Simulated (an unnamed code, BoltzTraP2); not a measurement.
**Strain and the band edges of LuAsN2 (invented, started as alpha-NaFeO2)**

Wanted: volume and shear deformation potentials of LuAsN2 (invented, started as alpha-NaFeO2), with elastic constants from the same runs. The cell was relaxed beforehand at this level; its volume lies 12.2 % over that of the starting entry.

Calculated with the unnamed code; DFT PBE, scalar-relativistic, plane waves, PAW.

## Step 1: Set-up

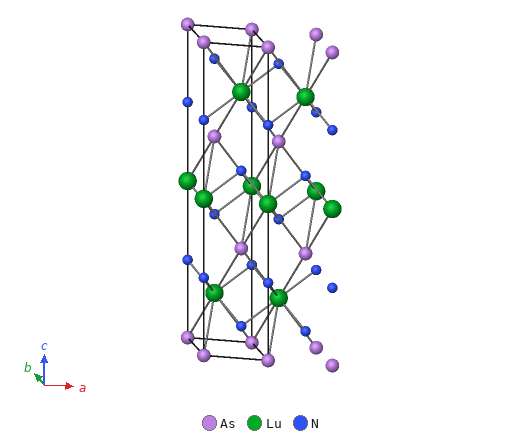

The cell as given, slightly off an axis (arsenic purple, lutetium green, nitrogen blue). 2×1×1 cells are drawn. This picture shows the conventional cell, with its axes. Bonds to atoms that aren't drawn are left out. Some periodic images of atoms are drawn too.

Coordinates:

```cif
data_structure
_symmetry_space_group_name_H-M 'P 1'
_symmetry_Int_Tables_number 1
_cell_length_a 5.7472
_cell_length_b 5.7472
_cell_length_c 5.7472
_cell_angle_alpha 33.731
_cell_angle_beta 33.731
_cell_angle_gamma 33.731
_cell_volume 52.15
loop_
_atom_site_label
_atom_site_type_symbol
_atom_site_fract_x
_atom_site_fract_y
_atom_site_fract_z
_atom_site_occupancy
As1 As 0.00000 0.00000 0.00000 1
Lu2 Lu 0.50000 0.50000 0.50000 1
N3 N 0.24807 0.24807 0.24807 1
N4 N 0.75193 0.75193 0.75193 1
```

## Step 2: Tighter thresholds

The runs that follow take small differences, which need a base closer to rest than an ordinary relaxation gives.

input.yaml reads:

```yaml
crystal:
  lattice:
    - [1.6674192502, 0.9626847804, 5.4150999798]
    - [-1.6674192502, 0.9626847804, 5.4150999798]
    - [0.0, -1.9253700785, 5.4150998877]
  atoms:
    - { symbol: As, position: [1.0, 0.0, 0.0] }
    - { symbol: Lu, position: [0.5, 0.5, 0.5] }
    - { symbol: "N", position: [0.2480720125, 0.2480720125, 0.2480720125] }
    - { symbol: "N", position: [0.7519279875, 0.7519279875, 0.7519279875] }
kpoints:
  mp_grid: { grid: [12, 12, 12] }
hamiltonian:
  xc: pbe
scf:
  occupations: { method: gaussian, width: 0.01 }
output:
  forces: true
  stress: true
  eigenvalues: true
  write_density: true
  write_potential: true
  elf: true
  volumetric_format: npy
relax:
  adjacent_minimum: "off"
  f_tol: 0.001
  max_steps: 60
  cell: { stress_tol: 0.01 }
```

The run is started by

```sh
$ dft run input.yaml --threads 2 --pin off --max-ram 5120MiB --backend cpu --events-out ev --progress --plain --runs-dir out
```

Numbers of over 12 decimals in the logs are rounded to 6 here.

The program printed:

```text
[...]
cell:  # Å, volume = 52.1539 Å³
    - [1.667419, 0.962685, 5.415100]
    - [-1.667419, 0.962685, 5.415100]
    - [0.0, -1.925370, 5.415100]
  atoms:
    - { symbol: As, position: [1.0, 5.551115123125783e-17, 5.551115123125783e-17] }
    - { symbol: Lu, position: [0.5, 0.5, 0.500000] }
    - { symbol: N, position: [0.2480720125, 0.2480720125, 0.2480720125] }
    - { symbol: N, position: [0.751928, 0.751928, 0.751928] }
[key lines of the parts left out:]
SCF converged after 7 iterations
Free energy (F): -20357.848182 eV
Fermi energy:    15.273730 eV
P = ⅓ Tr σ = -0.0010 GPa (-0.010 kbar)
```

Run time: 22 s. Hardware: 2 threads of Arm Neoverse V2, shared host; peak memory 0.54 GiB.

Little changed from the start: no atom moved by 0.005 Å and no cell edge by 0.1 %.

Numbers from this step:

```yaml
free_energy: -20357.8482 eV
pressure: -0.001001 GPa
energy_per_atom: -5089.4620 eV
volume_per_atom: 13.04 Å³
vbm_k: -0.5, -0.5, -0.5
cbm_k: -0.5, -0.5, -0.5
gap_on_the_ground_state_mesh: 0.2125 eV
direct_gap_on_the_ground_state_mesh: 0.2125 eV
```

## Step 3: Curvature at the band edges

The curvature is taken from levels at small steps around each extremum, in 13 directions and at two step lengths.

input.yaml reads:

```yaml
crystal:
  lattice:
    - [1.6674192502, 0.9626847803, 5.4150999798]
    - [-1.6674192502, 0.9626847803, 5.4150999798]
    - [0.0, -1.9253700785, 5.4150998877]
  atoms:
    - { symbol: As, position: [1.0, 0.0, 0.0] }
    - { symbol: Lu, position: [0.5, 0.5, 0.5] }
    - { symbol: "N", position: [0.2480720125, 0.2480720125, 0.2480720125] }
    - { symbol: "N", position: [0.7519279875, 0.7519279875, 0.7519279875] }
kpoints:
  mp_grid: { grid: [12, 12, 12] }
hamiltonian:
  xc: pbe
scf:
  occupations: { method: gaussian, width: 0.01 }
  n_extra_bands: 10
output:
  eigenvalues: true
  eigenstates:
    kpoints:
      - [-0.5, -0.5, -0.5]
      - [-0.497876976, -0.502123024, -0.5]
      - [-0.498774272, -0.498774272, -0.502451457]
      - [-0.493105281, -0.493105281, -0.493105281]
      - [-0.497632074, -0.500634484, -0.501733442]
      - [-0.499365516, -0.502367926, -0.498266558]
      - [-0.493623492, -0.496625902, -0.495124697]
      - [-0.503374098, -0.506376508, -0.504875303]
      [... 151 more points cut here ...]
checkpoint:
  read: start.run
  write: ck
  compress: false
  write_wavefunctions: false
  write_every: 100000
```

The program printed:

```text
Warning: checkpoint.read: basis.xc_grid differs: saved 2, current 1 (points along each axis for each point of the dense box; where the key is left out runs that use forces, runs that use the stress, dielectric runs by a finite field, finite-displacement phonons, runs of phonons.displacement_patterns under a GGA or a meta-GGA, phonons by method: dfpt, dielectric runs by the response, runs on support functions, runs on [...]
[...]
--- Band table (eV; the first three rows and the last of 189) ---
  k-point 0: bands = [... 21 lower, 12.4808, 13.1358, 13.3164, 13.3164, 16.4444, 18.0365, 18.0365, 18.8878, ... 6 higher]
  k-point 1: bands = [... 21 lower, 12.0222, 13.2520, 13.3083, 13.9450, 16.4081, 17.5387, 17.9917, 18.8103, ... 6 higher]
  k-point 2: bands = [... 21 lower, 11.7596, 13.1671, 13.3279, 14.1004, 16.7906, 17.1449, 17.9371, 18.5338, ... 6 higher]
  k-point 188: bands = [... 21 lower, 11.8030, 13.6591, 13.6591, 15.1675, 15.3800, 16.9959, 16.9959, 19.2200, ... 6 higher]
[key lines of the parts left out:]
SCF converged after 6 iterations
Free energy (F): -20357.848175 eV
Fermi energy:    15.273731 eV
```

Elapsed: 13 s, on 2 threads; peak memory 0.52 GiB; 26 s of CPU time.

Numbers from this step:

| Quantity | Value |
| --- | --- |
| gap | 0.2125 eV |
| least direct gap at the extrema | 0.2125 eV |

Principal masses from central differences at 0.008 and 0.03 1/Å; none where several bands meet, where no mass tensor could be fitted or where the gap at the point is too small for a parabola. Band extrema:

| band | point | k1 | k2 | k3 | valleys in the zone | degeneracy | E - E_VBM (eV) | direct gap there (eV) | m1 (m_e) | m2 (m_e) | m3 (m_e) | DOS mass of one valley (m_e) | conductivity mass (m_e) | non-parabolicity (1/eV) |
| --- | --- | --- | --- | --- | --- | --- | --- | --- | --- | --- | --- | --- | --- | --- |
| conduction | T | -0.5 | -0.5 | -0.5 | 1 | 1 | 0.2125 | 0.2125 | 0.0869 | 0.136 | 0.136 | 0.117 | 0.115 | 3 |
| conduction | F | 0 | -0.5 | -0.5 | 3 | 1 | 0.8777 | 3.752 | 0.241 | 0.381 | 1.34 | 0.498 | 0.399 | - |
| valence | T | -0.5 | -0.5 | -0.5 | 1 | 1 | 0 | 0.2125 | 0.0804 | 0.167 | 0.167 | 0.131 | 0.123 | 3.3 |

The refined gap is 0.212 eV, within a few meV of the value on the ground-state mesh. Spin–orbit coupling is left out, and with these heavy atoms it can move the edges and change the masses.

## Step 4: Strained cell: uniform, +0.5 %

Uniform scaling of the cell gives the volume potentials and the stiffness against it.

The cell differs from the one that the last finished run ended in (a 5.747 → 5.776 Å, b 5.747 → 5.776 Å, c 5.747 → 5.776 Å).

input.yaml reads:

```yaml
crystal:
  lattice:
    - [1.6757563465, 0.9674982042, 5.4421754797]
    - [-1.6757563465, 0.9674982042, 5.4421754797]
    - [0.0, -1.9349969289, 5.4421753872]
  atoms:
    - { symbol: As, position: [1.0, 0.0, 0.0] }
    - { symbol: Lu, position: [0.5, 0.5, 0.5] }
    - { symbol: "N", position: [0.2480720125, 0.2480720125, 0.2480720125] }
    - { symbol: "N", position: [0.7519279875, 0.7519279875, 0.7519279875] }
kpoints:
  mp_grid: { grid: [9, 9, 9] }
hamiltonian:
  xc: pbe
scf:
  occupations: { method: gaussian, width: 0.01 }
  n_extra_bands: 7
output:
  forces: true
  stress: true
  eigenvalues: true
  eigenstates:
    kpoints:
      - [0.5, 0.5, 0.5]
      - [0.0, 0.5, 0.5]
      - [0.5, 0.0, 0.5]
      - [0.5, 0.5, 0.0]
      - [0.5, 0.5, 0.5]
  write_potential: true
  volumetric_format: npy
relax:
  adjacent_minimum: "off"
  f_tol: 0.002
  max_steps: 30
```

The program printed:

```text
[...]
--- Relaxed structure (3 steps of the walk, 3 accepted, 0 SCFs on fresh bases) ---
  F+E_penalty+E_count = -20357.84282587 eV   max|allowed force component| = 1.064e-5 eV/Å
  atoms:
    - { symbol: As, position: [1.0, 0.0, 0.0] }
    - { symbol: Lu, position: [0.500000, 0.500000, 0.5] }
    - { symbol: N, position: [0.247902, 0.247902, 0.247902] }
    - { symbol: N, position: [0.752098, 0.752098, 0.752098] }
[key lines of the parts left out:]
SCF converged after 6 iterations
Free energy (F): -20357.842826 eV
Fermi energy:    14.945527 eV
P = ⅓ Tr σ = -2.3552 GPa (-23.552 kbar)
```

Wall time 14 s (2 threads); peak memory 0.43 GiB; 28 s of CPU time.

Hardly anything moved in the relaxation; the energy changed by under 0.2 meV an atom.

From the run's Fermi level; bands 1 to 25 are filled. Levels at the listed points:

| k1 | k2 | k3 | band 23 (eV) | band 24 (eV) | band 25 (eV) | band 26 (eV) | band 27 (eV) | band 28 (eV) |
| --- | --- | --- | --- | --- | --- | --- | --- | --- |
| 0.5 | 0.5 | 0.5 | -1.542 | -1.542 | -0.091 | 0.1056 | 1.732 | 1.732 |
| 0 | 0.5 | 0.5 | -3.144 | -3.04 | -2.95 | 0.8696 | 1.722 | 3.364 |
| 0.5 | 0 | 0.5 | -3.144 | -3.04 | -2.95 | 0.8696 | 1.722 | 3.364 |
| 0.5 | 0.5 | 0 | -3.144 | -3.04 | -2.95 | 0.8696 | 1.722 | 3.364 |
| 0.5 | 0.5 | 0.5 | -1.542 | -1.542 | -0.091 | 0.1056 | 1.732 | 1.732 |

The pressure is -2.36 GPa.

## Step 5: Strained cell: uniform, -0.5 %

The same strain reversed: the difference of the two runs gives the linear term.

The cell differs from the one that the last finished run ended in (a 5.776 → 5.718 Å, b 5.776 → 5.718 Å, c 5.776 → 5.718 Å).

input.yaml: that of step 4 with these lines changed.

```diff
@@ -2,5 +2,5 @@
   lattice:
-    - [1.6757563465, 0.9674982042, 5.4421754797]
-    - [-1.6757563465, 0.9674982042, 5.4421754797]
-    - [0.0, -1.9349969289, 5.4421753872]
+    - [1.659082154, 0.9578713564, 5.3880244799]
+    - [-1.659082154, 0.9578713564, 5.3880244799]
+    - [0.0, -1.9157432282, 5.3880243883]
   atoms:
```

The program printed:

```text
[...]
Crystal: 4 atoms, lattice volume = 51.375 Å³
Basis set: ecut = 420 eV, 1033 PW (Γ), FFT grids on a1−a2, a2, −a2+a3, exchange–correlation on 48×80×48 points (8 copies of the dense FFT grid, shifted against one another)
Bands: 32, of which v1, the nominal top of the filled ones, is band 25 counted from 1 (24 counted from 0)
Symmetry: 12 space group operations
[...]
--- Relaxed structure (3 steps of the walk, 3 accepted, 0 SCFs on fresh bases) ---
  F+E_penalty+E_count = -20357.84259187 eV   max|allowed force component| = 6.789e-6 eV/Å
  atoms:
    - { symbol: As, position: [1.0, -1.1102230246251565e-16, 0.0] }
    - { symbol: Lu, position: [0.500000, 0.500000, 0.5] }
    - { symbol: N, position: [0.248230, 0.248230, 0.248230] }
    - { symbol: N, position: [0.751770, 0.751770, 0.751770] }
[key lines of the parts left out:]
SCF converged after 6 iterations
Free energy (F): -20357.842592 eV
Fermi energy:    15.593064 eV
P = ⅓ Tr σ = 2.5203 GPa (25.203 kbar)
```

It took 14 s on 2 threads; peak memory 0.43 GiB; 27 s of CPU time.

No atom moved by 0.005 Å in the relaxation.

From the run's Fermi level; bands 1 to 25 are filled. Levels at the listed points:

| k1 | k2 | k3 | band 23 (eV) | band 24 (eV) | band 25 (eV) | band 26 (eV) | band 27 (eV) | band 28 (eV) |
| --- | --- | --- | --- | --- | --- | --- | --- | --- |
| 0.5 | 0.5 | 0.5 | -1.674 | -1.674 | -0.1062 | 0.1217 | 1.726 | 1.726 |
| 0 | 0.5 | 0.5 | -3.344 | -3.239 | -2.995 | 0.6863 | 1.764 | 3.468 |
| 0.5 | 0 | 0.5 | -3.344 | -3.239 | -2.995 | 0.6863 | 1.764 | 3.468 |
| 0.5 | 0.5 | 0 | -3.344 | -3.239 | -2.995 | 0.6863 | 1.764 | 3.468 |
| 0.5 | 0.5 | 0.5 | -1.674 | -1.674 | -0.1062 | 0.1217 | 1.726 | 1.726 |

The pressure is 2.52 GPa.

## Step 6: Strained cell: along x, +0.5 %

A stretch along x gives the potentials and stresses for that axis.

input.yaml: that of step 5 with these lines changed.

```diff
@@ -2,5 +2,5 @@
   lattice:
-    - [1.659082154, 0.9578713564, 5.3880244799]
-    - [-1.659082154, 0.9578713564, 5.3880244799]
-    - [0.0, -1.9157432282, 5.3880243883]
+    - [1.6757563465, 0.9626847803, 5.4150999798]
+    - [-1.6757563465, 0.9626847803, 5.4150999798]
+    - [0.0, -1.9253700785, 5.4150998877]
   atoms:
```

The program printed:

```text
[...]
Crystal: 4 atoms, lattice volume = 52.415 Å³
Basis set: ecut = 420 eV, 1033 PW (Γ), FFT grids on a1−a2, a2, −a2+a3, exchange–correlation on 48×80×48 points (8 copies of the dense FFT grid, shifted against one another)
Bands: 32, of which v1, the nominal top of the filled ones, is band 25 counted from 1 (24 counted from 0)
Symmetry: 4 space group operations
[...]
--- Relaxed structure (3 steps of the walk, 3 accepted, 0 SCFs on fresh bases) ---
  F+E_penalty+E_count = -20357.84751523 eV   max|allowed force component| = 1.256e-3 eV/Å
  atoms:
    - { symbol: As, position: [1.0, 0.0, -5.551115123125783e-17] }
    - { symbol: Lu, position: [0.5, 0.5, 0.5] }
    - { symbol: N, position: [0.247774, 0.247774, 0.248425] }
    - { symbol: N, position: [0.752226, 0.752226, 0.751575] }
[key lines of the parts left out:]
SCF converged after 6 iterations
Free energy (F): -20357.847515 eV
Fermi energy:    15.146841 eV
P = ⅓ Tr σ = -0.7784 GPa (-7.784 kbar)
```

The job ended after 32 s (2 threads; peak memory 0.55 GiB).

Hardly anything moved in the relaxation; the energy changed by under 0.2 meV an atom.

From the run's Fermi level; bands 1 to 25 are filled. Levels at the listed points:

| k1 | k2 | k3 | band 23 (eV) | band 24 (eV) | band 25 (eV) | band 26 (eV) | band 27 (eV) | band 28 (eV) |
| --- | --- | --- | --- | --- | --- | --- | --- | --- |
| 0.5 | 0.5 | 0.5 | -1.589 | -1.569 | -0.089 | 0.1036 | 1.705 | 1.749 |
| 0 | 0.5 | 0.5 | -3.192 | -3.074 | -2.944 | 0.8269 | 1.756 | 3.421 |
| 0.5 | 0 | 0.5 | -3.192 | -3.074 | -2.944 | 0.8269 | 1.756 | 3.421 |
| 0.5 | 0.5 | 0 | -3.223 | -3.096 | -2.95 | 0.8145 | 1.73 | 3.386 |
| 0.5 | 0.5 | 0.5 | -1.589 | -1.569 | -0.089 | 0.1036 | 1.705 | 1.749 |

## Step 7: Strained cell: along x, -0.5 %

The opposite sign, so that central differences cancel the even orders.

input.yaml: that of step 6 with these lines changed.

```diff
@@ -2,4 +2,4 @@
   lattice:
-    - [1.6757563465, 0.9626847803, 5.4150999798]
-    - [-1.6757563465, 0.9626847803, 5.4150999798]
+    - [1.659082154, 0.9626847803, 5.4150999798]
+    - [-1.659082154, 0.9626847803, 5.4150999798]
     - [0.0, -1.9253700785, 5.4150998877]
```

The program printed:

```text
[...]
Crystal: 4 atoms, lattice volume = 51.893 Å³
Basis set: ecut = 420 eV, 1033 PW (Γ), FFT grids on a1−a2, a2, −a2+a3, exchange–correlation on 48×80×48 points (8 copies of the dense FFT grid, shifted against one another)
Bands: 32, of which v1, the nominal top of the filled ones, is band 25 counted from 1 (24 counted from 0)
Symmetry: 4 space group operations
[...]
--- Relaxed structure (3 steps of the walk, 3 accepted, 0 SCFs on fresh bases) ---
  F+E_penalty+E_count = -20357.84742869 eV   max|allowed force component| = 1.065e-3 eV/Å
  atoms:
    - { symbol: As, position: [1.0, 5.551115123125783e-17, -5.551115123125783e-17] }
    - { symbol: Lu, position: [0.5, 0.5, 0.5] }
    - { symbol: N, position: [0.248366, 0.248366, 0.247701] }
    - { symbol: N, position: [0.751634, 0.751634, 0.752299] }
[key lines of the parts left out:]
SCF converged after 6 iterations
Free energy (F): -20357.847429 eV
Fermi energy:    15.385218 eV
P = ⅓ Tr σ = 0.7982 GPa (7.982 kbar)
```

Run time: 33 s. Hardware: 2 threads; peak memory 0.55 GiB.

No atom moved by 0.005 Å in the relaxation.

From the run's Fermi level; bands 1 to 25 are filled. Levels at the listed points:

| k1 | k2 | k3 | band 23 (eV) | band 24 (eV) | band 25 (eV) | band 26 (eV) | band 27 (eV) | band 28 (eV) |
| --- | --- | --- | --- | --- | --- | --- | --- | --- |
| 0.5 | 0.5 | 0.5 | -1.645 | -1.623 | -0.1077 | 0.1227 | 1.714 | 1.757 |
| 0 | 0.5 | 0.5 | -3.295 | -3.198 | -3.003 | 0.7324 | 1.731 | 3.409 |
| 0.5 | 0 | 0.5 | -3.295 | -3.198 | -3.003 | 0.7324 | 1.731 | 3.409 |
| 0.5 | 0.5 | 0 | -3.261 | -3.183 | -2.992 | 0.7455 | 1.758 | 3.447 |
| 0.5 | 0.5 | 0.5 | -1.645 | -1.623 | -0.1077 | 0.1227 | 1.714 | 1.757 |

## Step 8: Strained cell: along z, +0.5 %

A stretch along z gives the potentials and stresses for that axis.

input.yaml: that of step 7 with these lines changed.

```diff
@@ -2,5 +2,5 @@
   lattice:
-    - [1.659082154, 0.9626847803, 5.4150999798]
-    - [-1.659082154, 0.9626847803, 5.4150999798]
-    - [0.0, -1.9253700785, 5.4150998877]
+    - [1.6674192502, 0.9626847803, 5.4421754797]
+    - [-1.6674192502, 0.9626847803, 5.4421754797]
+    - [0.0, -1.9253700785, 5.4421753872]
   atoms:
```

The program printed:

```text
[...]
Crystal: 4 atoms, lattice volume = 52.415 Å³
Basis set: ecut = 420 eV, 1033 PW (Γ), FFT grids on a1−a2, a2, −a2+a3, exchange–correlation on 48×80×48 points (8 copies of the dense FFT grid, shifted against one another)
Bands: 32, of which v1, the nominal top of the filled ones, is band 25 counted from 1 (24 counted from 0)
Symmetry: 12 space group operations
[...]
--- Relaxed structure (2 steps of the walk, 2 accepted, 0 SCFs on fresh bases) ---
  F+E_penalty+E_count = -20357.84732205 eV   max|allowed force component| = 1.803e-3 eV/Å
  atoms:
    - { symbol: As, position: [1.0, 5.551115123125783e-17, 0.0] }
    - { symbol: Lu, position: [0.500000, 0.500000, 0.5] }
    - { symbol: N, position: [0.248043, 0.248043, 0.248043] }
    - { symbol: N, position: [0.751957, 0.751957, 0.751957] }
[key lines of the parts left out:]
SCF converged after 6 iterations
Free energy (F): -20357.847322 eV
Fermi energy:    15.180909 eV
P = ⅓ Tr σ = -0.8470 GPa (-8.470 kbar)
```

It took 11 s on 2 threads; peak memory 0.43 GiB.

From the run's Fermi level; bands 1 to 25 are filled. Levels at the listed points:

| k1 | k2 | k3 | band 23 (eV) | band 24 (eV) | band 25 (eV) | band 26 (eV) | band 27 (eV) | band 28 (eV) |
| --- | --- | --- | --- | --- | --- | --- | --- | --- |
| 0.5 | 0.5 | 0.5 | -1.596 | -1.596 | -0.1098 | 0.1252 | 1.74 | 1.74 |
| 0 | 0.5 | 0.5 | -3.224 | -3.149 | -3.005 | 0.7857 | 1.713 | 3.374 |
| 0.5 | 0 | 0.5 | -3.224 | -3.149 | -3.005 | 0.7857 | 1.713 | 3.374 |
| 0.5 | 0.5 | 0 | -3.224 | -3.149 | -3.005 | 0.7857 | 1.713 | 3.374 |
| 0.5 | 0.5 | 0.5 | -1.596 | -1.596 | -0.1098 | 0.1252 | 1.74 | 1.74 |

(Continued in part 2 of 2.)

[Launcher and loader lines and one remark on files are left out of these logs.]

[Logs are printed without paths, hosts, clocks, repeated set-up lines and the standing remarks that a program may print on its own settings, such as how far it seeks lower states.]

[Hosts, paths, dates, database ids (printed as entryN), source tags and the programs' standing remarks are cut or masked in the printed files.]
